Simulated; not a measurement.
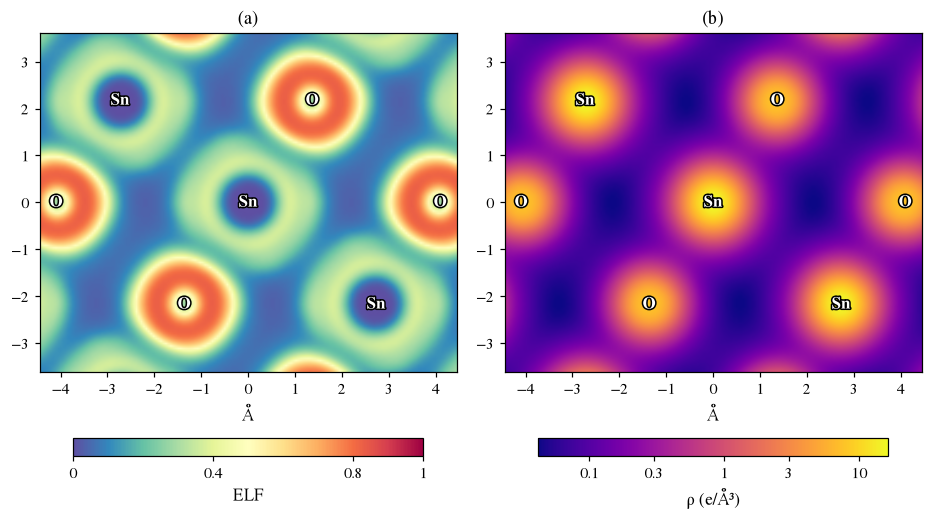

Figure 1: SnO. (a) ELF; (b) valence charge density (pseudo) on the (110) plane of the conventional cell.

Space group R-3m; started from the rocksalt prototype, which need not be the ambient phase; changed on purpose from its base cell (epitaxial 111 strain +4.9%).

These are results of DFT, PBE, plane waves, PAW, not measurements.

```cif
data_structure
_symmetry_space_group_name_H-M 'P 1'
_symmetry_Int_Tables_number 1
_cell_length_a 3.7636
_cell_length_b 3.7636
_cell_length_c 8.1881
_cell_angle_alpha 90.000
_cell_angle_beta 90.000
_cell_angle_gamma 120.000
_cell_volume 100.44
loop_
_atom_site_label
_atom_site_type_symbol
_atom_site_fract_x
_atom_site_fract_y
_atom_site_fract_z
_atom_site_occupancy
Sn1 Sn 0.00000 0.00000 0.00000 1
Sn2 Sn 0.66667 0.33333 0.33333 1
Sn3 Sn 0.33333 0.66667 0.66667 1
O1 O 0.33333 0.66667 0.16667 1
O2 O 0.00000 0.00000 0.50000 1
O3 O 0.66667 0.33333 0.83333 1
```

Question: Describe what can be read from this map.

Answer:
- The section cuts through Sn and O sites.
- Sn–O (2.57 Å): ρ is about 0.26 e/Å³ halfway; the ELF is about 0.20 at the midpoint; no localised pair shows between them.
- Between the atoms the lowest density in this plane is 0.04 e/Å³.

Time and hardware: the PBE single point behind this (2 atoms in its input) took 0.71 s of wall time on 4 threads of Arm Neoverse V2. The command was `dft run input.yaml --threads 4 --pin off --max-ram 3686MiB --backend cpu --events-out ev --progress --plain --runs-dir out`. The host was shared, so the time is rough. The program was a development build.
